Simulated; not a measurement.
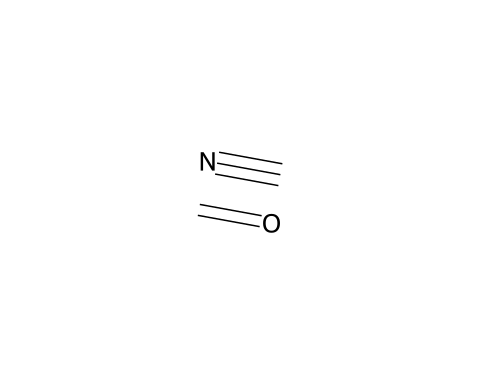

Source: calculation with the program.

A structural formula.

### Transcribe the drawing into SMILES.

C#N.C=O

### Give the formula, hydrogens included.

C2H3NO.

### An optimisation with PBE-D4/def2-SVP gave a structure of which point group?

Cs.

Cost: the run behind this (7 atoms in its input) needed 38 s (wall time) on 2 threads (processor not recorded). The program was a development build.
